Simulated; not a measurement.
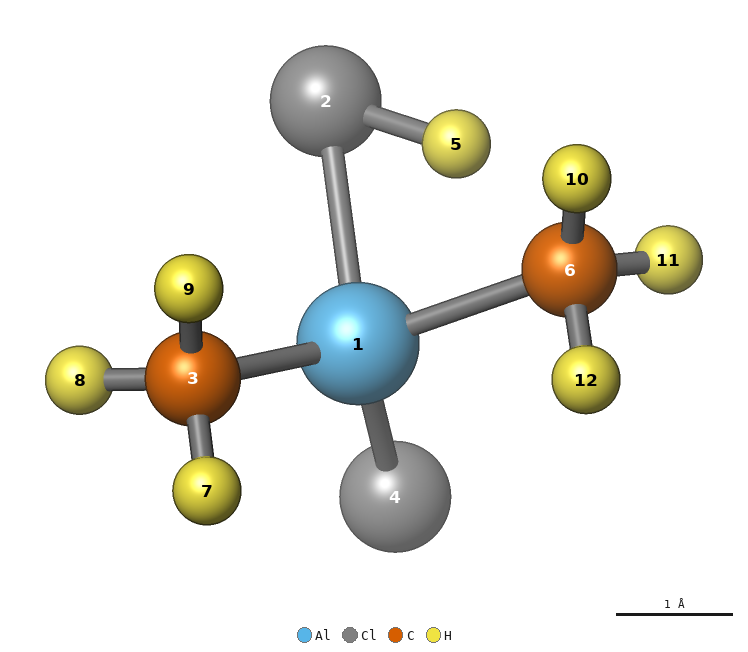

(Drawn from a calculation with the program.)

Orthographic view. Atoms fade into the background with distance from the viewer. Geometry: start.

Write the connection table.

Al1: Cl2, C3, Cl4, C6
Cl2: Al1, H5
C3: Al1, H7, H8, H9
Cl4: Al1
C6: Al1, H10, H11, H12
(terminal hydrogens appear only as neighbours)

The PBE0-D4/def2-SVP run behind this (12 atoms in its input) took 68 s of wall time on 8 threads of Intel Xeon Platinum 8488C. The host was shared, and the program was a development build.
